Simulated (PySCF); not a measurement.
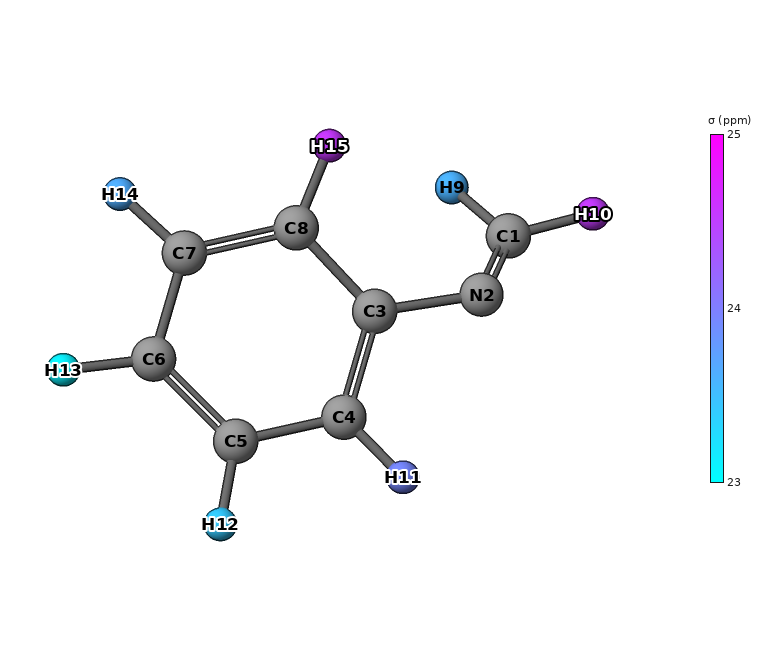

Atoms are coloured by their isotropic NMR shieldings (H only, the others grey). Geometry: a frame of a GFN2-xTB molecular-dynamics simulation, not a minimum. Properties computed with GIAO PBE0/pcSseg-1 NMR shielding, non-relativistic, gas phase (PySCF 2.14.0).

Which H atom is the most shielded (lowest chemical shift)?

Answer. H15 (24.55 ppm).

Which H atom is the least shielded (highest chemical shift)?

Answer. H13 (23.10 ppm).

How wide is the range of H shifts?

Answer. 1.45 ppm.

List the isotropic NMR shieldings of the H atoms.

| atom | σ (ppm) |
| --- | --- |
| H9 | 23.60 |
| H10 | 24.53 |
| H11 | 23.93 |
| H12 | 23.42 |
| H13 | 23.10 |
| H14 | 23.63 |
| H15 | 24.55 |

Timing: the PBE0/pcSseg-1 NMR shielding run behind this (15 atoms in its input) needed 56 s of wall time on one thread (processor not recorded).
